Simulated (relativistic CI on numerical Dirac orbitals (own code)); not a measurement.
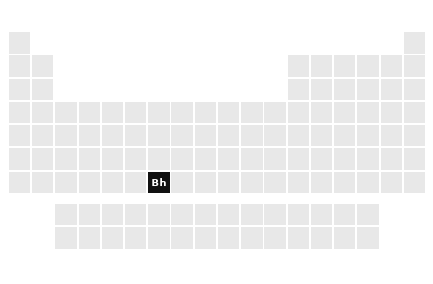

*The place of bohrium in the periodic table.*

Run report: Bh²⁺, relativistic CI calculation

System: Bh²⁺.
Method: Dirac-Coulomb-Breit CI, KLI orbitals optimised for each configuration, model QED (radiative potential, 1s self-energy scaled to tabulated hydrogen-like ionisation energies), numerical settings as typed (relativistic CI on numerical Dirac orbitals, in-house).

## Input file
```
atom Bh  Z=107  charge=3  electrons=104
nucleus A=270  rms_radius_fm=5.9733
hamiltonian dirac-coulomb  breit=on  qed=on  c_scale=1
orbitals kli  potential=per-configuration
slater_scale 1
correlation none
mixing on
grid step=0.0125 r_max=107.9
scf mixing=0.4 start=green max_iterations=95 tolerance=2e-08 node_fill=0.05
configurations
  [Rn] 5f14 6d4 7s
  [Rn] 5f14 6d3 7s2
  [Rn] 5f14 6d5
  [Rn] 5f14 6d4 7p
  [Rn] 5f14 6d2 7s2 7p
end
```

Hardware: 1 CPU thread, shared host.

Launched within a batch (the task file carries these settings):
```bash
python <driver script> task.json out
```

The program writes its results to a structured record and prints no log; tables and figures of this report are taken from that record.

## Outcome

| quantity | value |
| --- | --- |
| outcome | refused by the program |

## What went wrong

One thing in this input was made wrong on purpose: charge. The program refused the input; the driver noted: configuration [Rn] 5f14 6d4 7s has 105 electrons, the ion has 104.
